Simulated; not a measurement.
# Structure: 1T-BiSI bilayer, like faces together

1T-BiSI bilayer, like faces together; a = 4.081 Å in the plane. Cell and atoms were relaxed with PBEsol with D3(BJ) dispersion.

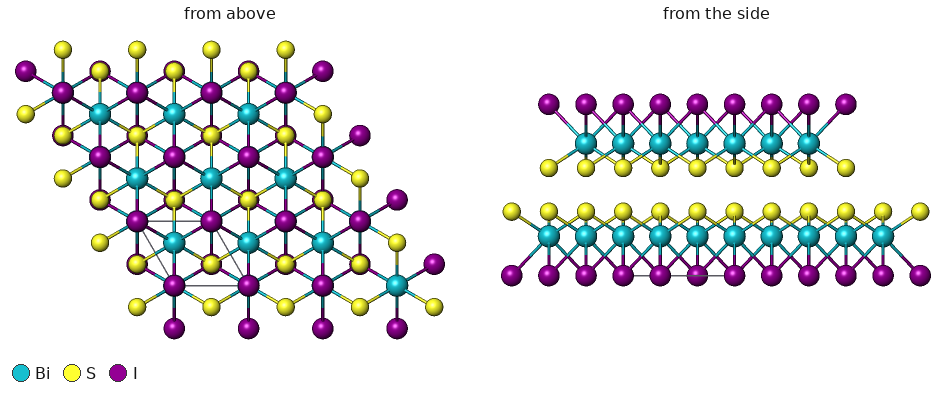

Two layers lie on one another. The gap between them, from the highest nuclei of one to the lowest of the next, measures 2.40 Å, and no bonds cross it. The closest atoms on its two sides are 3.36 Å apart. Around each Bi lie three S and three I, at the corners of a distorted octahedron, 2.71–3.20 Å away. Seen from above, the upper and lower neighbours of Bi show at different places, turned by about 60°, which tells the octahedron from a prism.

The run (cell relaxation, PBEsol-D3(BJ), BiSI, 6 atoms, k-mesh 12×12×1, cutoff 420 eV) took 4 min on 4 threads of Arm Neoverse N1, shared host.
